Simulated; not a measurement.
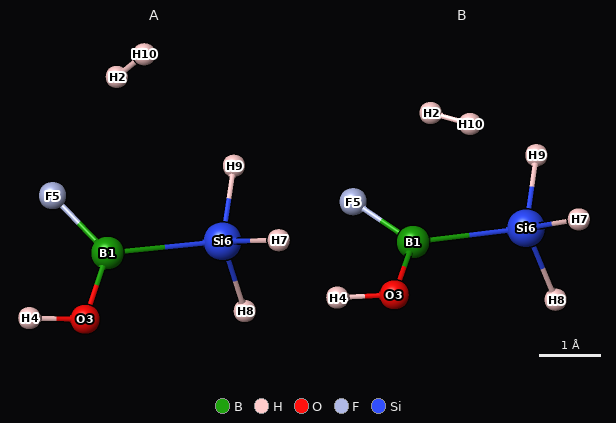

Two geometries of BSiH6OF, drawn at one scale. One is the start of a relaxation, the other its converged end. A ball-and-stick model, seen at a tilt.

Method: RKS PBE0/def2-SVP. Set-up: no spin polarisation; force threshold 0.03 eV/Å; at most 50 steps.

Q: Which one is relaxed?

A: Structure A is the relaxed one. The run prepares an end point of a later path (reaction) calculation, from a guessed geometry. Over 23 accepted moves (26 points after the start) the energy falls by 17.5 kJ/mol. The largest force component goes from 1.2 to 0.028 eV/Å. The line search rejected the trial steps at points 11, 14, 19 of the run. The forces were under the threshold at step 12, but the run went on from there. H10 moves most after the best rigid fit: 1.24 Å. Largest moves by element: H 1.24 Å, O 0.50 Å, F 0.43 Å, Si 0.24 Å, B 0.19 Å. Among the contacts that change: B1–Si6 1.976 → 2.034 Å, H2–H10 0.718 → 0.762 Å. Cost: 55 s on 2 threads of Arm Neoverse V1 (shared host), peak memory 0.17 GiB.

Limits of the set-up: the start holds two separate molecules, 2.4 Å apart at their closest, whose relative position is a soft coordinate and is computed without a dispersion correction.
